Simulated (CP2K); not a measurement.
Consider cyanate at its PBE geometry (Å).

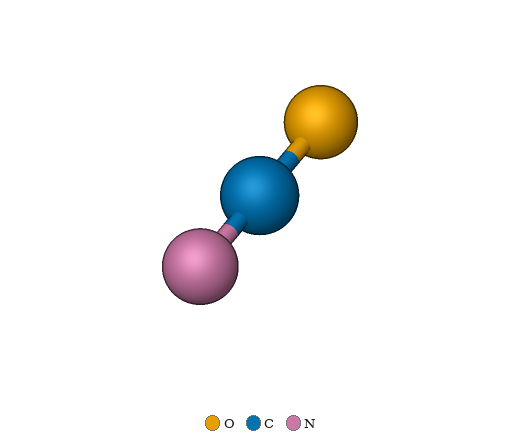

The molecule (oxygen orange, carbon blue, nitrogen pink).

```xyz
3

O     1.0984    0.5546    0.0000
C    -0.0120   -0.0058    0.0000
N    -1.0865   -0.5488    0.0000
```

Method: CP2K XAS_TDP, all-electron GAPW, PBEh(45%), aug-cc-pVTZ, TDA, no relativity.

Q: Where do the C K-edge lines lie, and how strong are they?

Leading lines: C2 284.20 eV. The leading line of an atom is its first one with 35 % of the strongest within 2.5 eV of its lowest line over the strength cut. 

The first six lines of each atom computed with a strength over 0.0015:

```tsv
atom	energy (eV)	states	strength, one atom
C2 (bonded to N and O)	284.20	2	0.1377
	285.12	2	0.0102
	286.96	2	0.0024
	290.29	1	0.0018
	291.98	1	0.0030
	293.45	2	0.0412
```

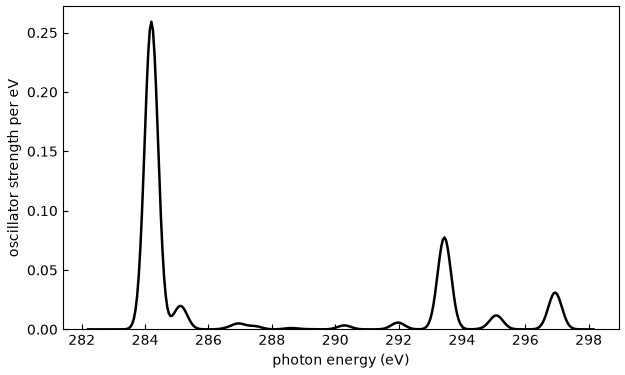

All atoms added, broadened by 0.5 eV.

Lines are vertical, at one geometry, with no vibrational structure. Without a correction of the core level, line positions, and the gaps between valence and Rydberg lines, follow the share of exact exchange. At this level such K lines come out 3 to 6 eV under measured ones. These values hold no scalar relativity, about 0.1 eV for C 1s. Rydberg lines, and the discretised continuum above threshold, depend on the basis and the box. The ion (charge -1) is isolated, with no counter-ion or solvent. In an isolated anion many lines lie above the ionisation threshold and are held only by the finite basis.

Cost of the run (CP2K, core-level spectrum, PBEh(45%), all-electron, CNO, 3 atoms, charge -1, basis aug-cc-pVTZ): 50 s of wall time on 2 threads of Arm Neoverse V1, shared host.

[Banner, clock and machine lines of the logs are left out without a mark of their own.]

[Logs are printed without paths, hosts, clocks, repeated set-up lines and the standing remarks that a program may print on its own settings, such as how far it seeks lower states.]

[Hosts, paths, dates, database ids (printed as entryN), source tags and the programs' standing remarks are cut or masked in the printed files.]
